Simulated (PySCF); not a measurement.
**Single-point calculation of C₃BiN₃**

The run: single-point calculation of C₃BiN₃ (Bi(CN)3). Method and program: RKS B3LYP, Bi def2-SVP with ECP60, C def2-SVP, N def2-SVP; non-relativistic Hamiltonian with a scalar-relativistic core potential; density fitting (PySCF 2.14.0).

It belongs to a series of runs on one base structure; here: finer grid at the relaxed geometry.

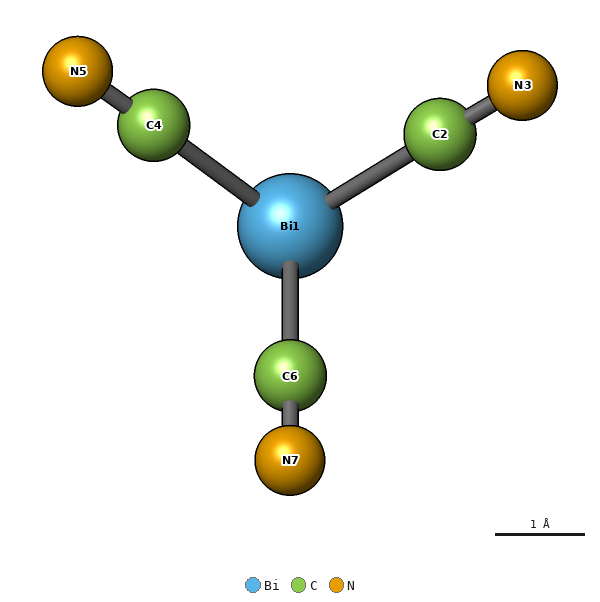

**Figure 1.** The structure (ball-and-stick view, seen at a tilt; atoms are numbered from 1 in the order of the input). Sticks mark near contacts. Bond lengths as drawn: Bi–C 2.24 Å and C–N 1.16 Å.

### Results in brief

```tsv
quantity	value
outcome	converged
total energy	−492.970030 hartree
HOMO	−9.60 eV
LUMO	−3.00 eV
largest force (length of the vector)	0.005 eV/Å
dipole moment	6.40 D
hardware	2 threads of Arm Neoverse V1, 24 GiB of memory available, shared host
wall time	16 s (CPU time 32 s)
peak memory	1.3 GiB
```

### Input file
```python
mol = gto.M(atom='''
Bi    -0.00000    -0.00000    -1.18347
C      1.87990    -0.00000     0.03755
N      2.92027    -0.00000     0.55562
C     -0.93995     1.62805     0.03755
N     -1.46013     2.52903     0.55562
C     -0.93995    -1.62804     0.03755
N     -1.46014    -2.52903     0.55562''',
    basis={'Bi': 'def2-SVP', 'C': 'def2-SVP', 'N': 'def2-SVP'},
    ecp={'Bi': 'def2-SVP'},
    charge=0, spin=0)
mf = dft.RKS(mol, xc='B3LYP')
mf.grids.atom_grid = (75, 302)  # f atoms: at least (60, 302), unpruned
mf = mf.density_fit()  # Bi def2-universal-JKFIT, C def2-universal-JKFIT, N def2-universal-JKFIT
mf.conv_tol = 1e-09; mf.max_cycle = 55
mf.kernel(dm0)
```

The script is an equivalent of the set-up of the self-consistent field. The run itself was carried out by a driver, which started from the orbitals of the step before it where there was one and computed the further properties.

Run as:
```bash
OMP_NUM_THREADS=2 python <driver script>
```

### What the program printed
```
init E= -492.970029861255
  HOMO = -0.352934731795382  LUMO = -0.110287383510475  gap/eV = 6.60277
cycle= 1 E= -492.970029842913  delta_E= 1.83e-08  |g|= 0.000411  |ddm|= 0.000702
  HOMO = -0.352937399128264  LUMO = -0.110265650434467  gap/eV = 6.60343
cycle= 2 E= -492.970029584994  delta_E= 2.58e-07  |g|= 0.00115  |ddm|= 0.000992
  HOMO = -0.352936020173003  LUMO = -0.11028016401359  gap/eV = 6.60300
cycle= 3 E= -492.970029880598  delta_E= -2.96e-07  |g|= 4.61e-05  |ddm|= 0.000726
  HOMO = -0.352935869186916  LUMO = -0.110278983117968  gap/eV = 6.60303
cycle= 4 E= -492.970029881056  delta_E= -4.58e-10  |g|= 1.51e-05  |ddm|= 4.03e-05
  HOMO = -0.352935699781353  LUMO = -0.110280215393875  gap/eV = 6.60299
Extra cycle  E= -492.970029880719  delta_E= 3.38e-10  |g|= 4.18e-05  |ddm|= 3.72e-05
converged SCF energy = -492.970029880719
```

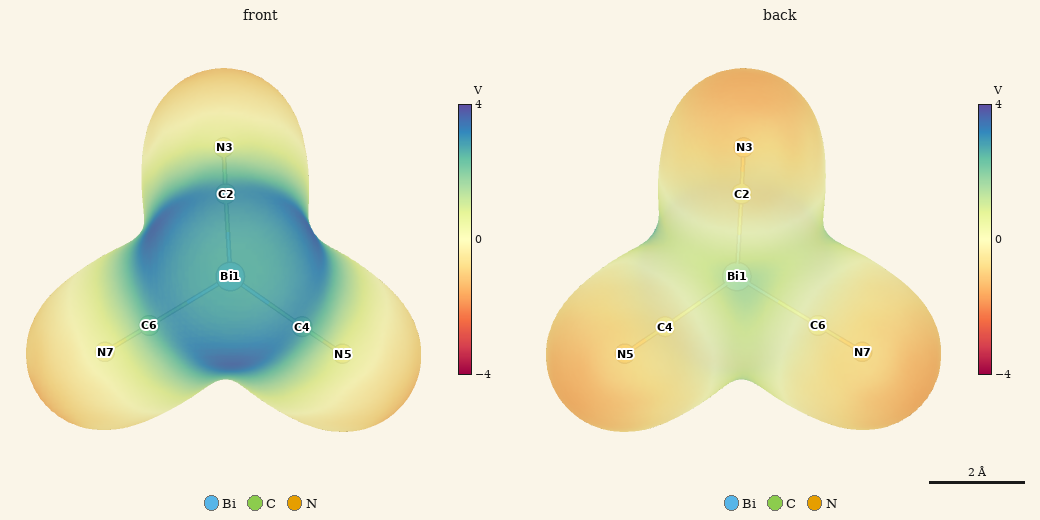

**Figure 2.** The molecular electrostatic potential painted on the density surface at 0.002 e/bohr³, seen face on and from behind; the colour scale runs from red (negative) to blue (positive).

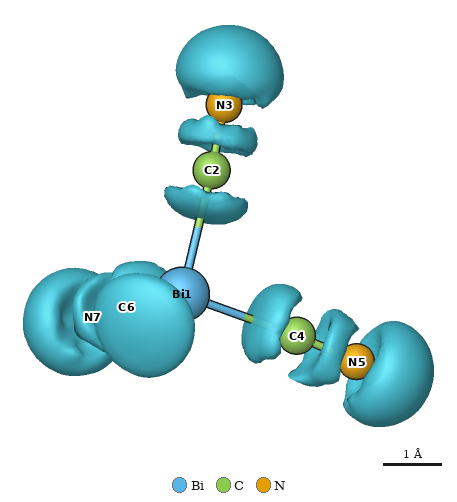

**Figure 3.** Isosurface of the electron localisation function at 0.8 (cyan), seen at a tilt. Only the valence region is drawn (cores and ρ < 0.01 e/Å³ removed). Values along some short contacts: C–N (1.16 Å): the ELF peaks at about 0.85 between the atoms; a multiple bond by its length, whose ELF region spreads away from the axis. C–Bi (2.24 Å): the ELF peaks at about 0.95 in the valence shell of C, 0.7 Å from its nucleus, and drops to about 0.20 between the two atoms.
